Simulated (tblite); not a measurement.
**C₂H₈N₂SSi₃: frequency calculation**

- system: C₂H₈N₂SSi₃
- method: GFN2-xTB harmonic vibrations, gas phase (tblite 0.8.0)

It belongs to a series of runs on one base structure; here: ring closed by a new Si-C bond.

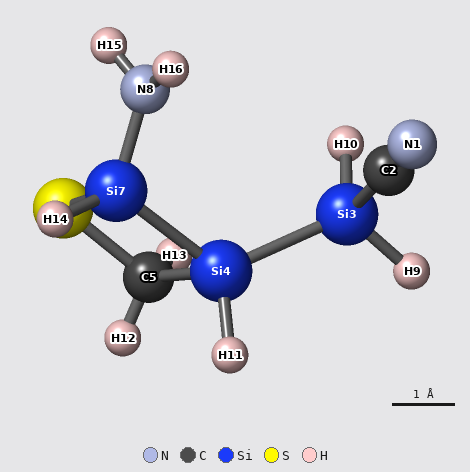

**Figure 1.** The structure as given in the input (ball-and-stick view, seen at a tilt; atoms are numbered from 1 in the order of the input).

The input
```
{"job": {"kind": "ir", "xc": "GFN2-xTB", "basis": "xTB"}, "charge": 0, "multiplicity": 1}
N      3.344928     1.867478    -0.618412
C      2.677637     1.011224    -0.987043
Si     1.564507    -0.390580    -1.517063
Si     0.365353    -0.951620     0.393444
C     -1.309788    -1.799794    -0.069916
S     -2.577562    -0.625139     0.567600
Si    -1.014502     0.592195     1.461199
N     -1.002835     2.112624     0.655518
H      2.498305    -1.394299    -2.043435
H      0.806466     0.167513    -2.641418
H      1.110884    -1.884436     1.263348
H     -1.475680    -2.757599     0.418367
H     -1.497404    -1.936342    -1.133359
H     -1.272599     0.641315     2.905272
H     -1.879882     2.536214     0.395108
H     -0.345428     2.820189     0.939379
```

The first line tells a small driver script what to run in tblite; the rest is the geometry in Å.

Hardware: 1 CPU thread, shared host.

Launch command:
```bash
OMP_NUM_THREADS=1 python <driver script> task.json out
```

Log
```
mode    cm-1     km/mol
  1     -10.5      5.98
  2      39.9     12.86
  3      42.9      0.40
  4      79.0      2.67
  5     134.6      4.30
  6     140.5      0.23
  7     187.0      1.11
  8     200.8     12.25
  9     250.5      6.87
 10     293.0      6.05
 11     320.5      8.95
 12     361.3     10.38
 13     385.8      5.45
 14     459.6     80.54
 15     469.7     29.63
 16     503.6     81.89
 17     520.4    311.82
 18     566.1     45.92
 19     575.2    255.08
 20     587.3     37.82
 21     616.2     25.84
 22     642.4     99.78
 23     669.7    286.49
 24     681.3     55.22
 25     711.1     39.43
 26     718.3     17.06
 27     783.1    159.99
 28     794.6    155.66
 29     899.1    121.78
 30    1024.7      8.26
 31    1142.4      1.30
 32    1458.7      1.23
 33    1502.4     57.19
 34    2109.4    302.33
 35    2171.2    325.34
 36    2210.6    340.70
 37    2234.2    206.05
 38    2342.0     64.74
 39    2977.6     18.63
 40    2993.4      8.48
 41    3459.4      7.34
 42    3502.0      0.74
```

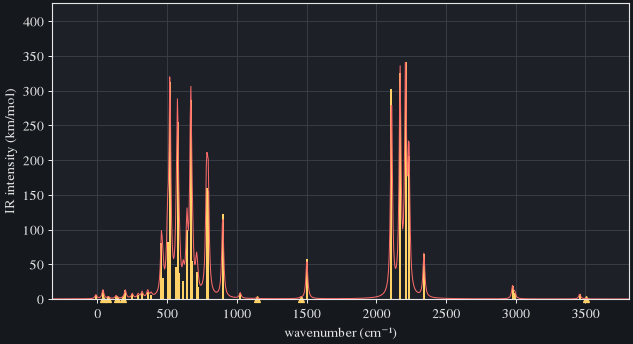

**Figure 2.** Harmonic infrared spectrum, unscaled: sticks (degenerate modes added up, dark ones marked on the axis) with a Lorentzian envelope of 16 cm⁻¹ full width, scaled to the tallest stick; imaginary modes are drawn at negative wavenumbers. 42 modes from 10i to 3502 cm⁻¹, 1 imaginary beyond 8i (10i cm⁻¹): not a clean minimum; so soft a mode can be a shallow saddle, an incomplete relaxation or noise of the force constants. The strongest line is at 2211 cm⁻¹ (341 km/mol).

Key numbers

| quantity | value |
| --- | --- |
| outcome | converged |
| total energy | −614.5877 eV |
| zero-point energy | 59.7010 kcal/mol |
| wall time | 3.1 s |
| peak memory | 0.18 GiB |

Hardware used: one thread of Intel Xeon at 2.5 GHz. The machine was shared with other jobs.
